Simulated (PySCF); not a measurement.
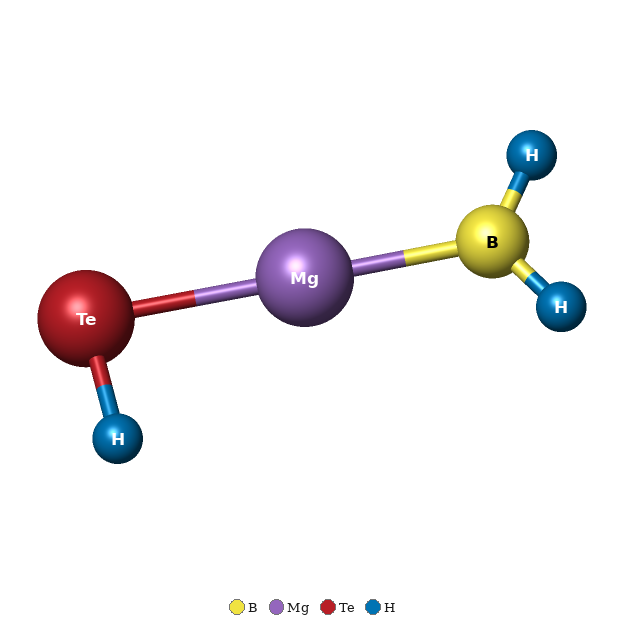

The geometry was computed by an optimisation with PBE0-D4/def2-TZVP. No frequency run is at hand to confirm it as a minimum. Level of theory: RHF-CCSD(T), frozen core/def2-TZVPP, density fitting, core potentials on Te (PySCF 2.14.0).

Computed properties:

The species is BH3MgTe (`[BH2][Mg][TeH]`).
- T1 diagnostic: 0.009

Time and hardware: the CCSD(T)/def2-TZVPP run behind this (6 atoms in its input) took 3.2 min of wall time on 2 threads of Intel Xeon at 2.6 GHz. The host was shared with other jobs, which can slow a run.
